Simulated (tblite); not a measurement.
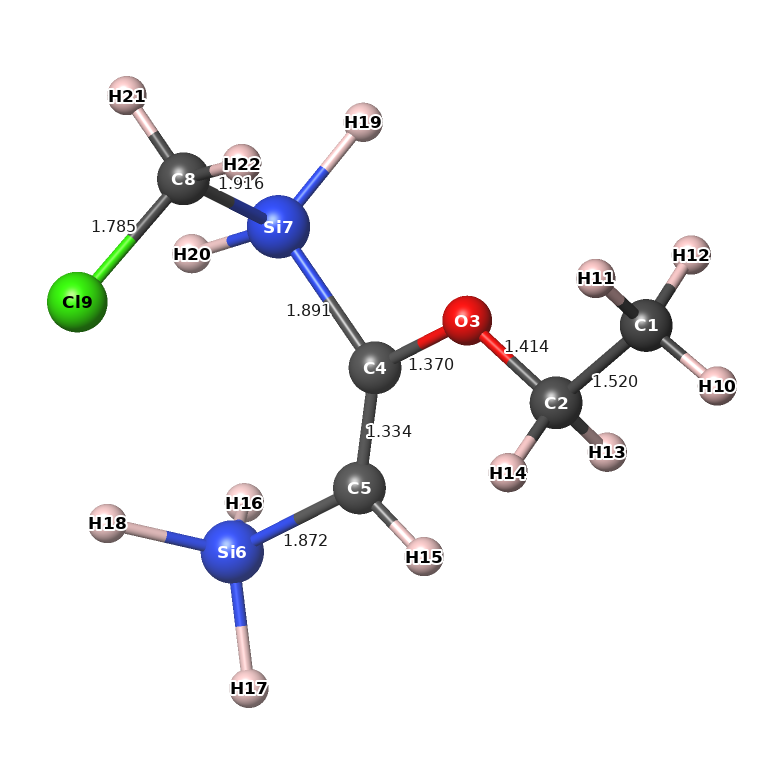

The numbers beside the sticks are distances in Å. Sticks don't show bond order. Computed geometry: GFN2-xTB optimisation. A GFN2-xTB frequency run at this geometry shows a minimum.

Which of the marked bonds are single, double, triple or aromatic?

Answer. C1–C2 single; C2–O3 single; O3–C4 single; C4–C5 double; C4–Si7 single; C5–Si6 single; Si7–C8 single; C8–Cl9 single.

Write the SMILES.

Answer. CCO/C(=C/[SiH3])[SiH2]CCl

Time and hardware: the GFN2-xTB harmonic vibrations run behind this (22 atoms in its input) needed 2.3 s (wall time) on one thread of Arm Neoverse N1, with a peak memory of 0.18 GiB. The host was shared, so the time is rough.
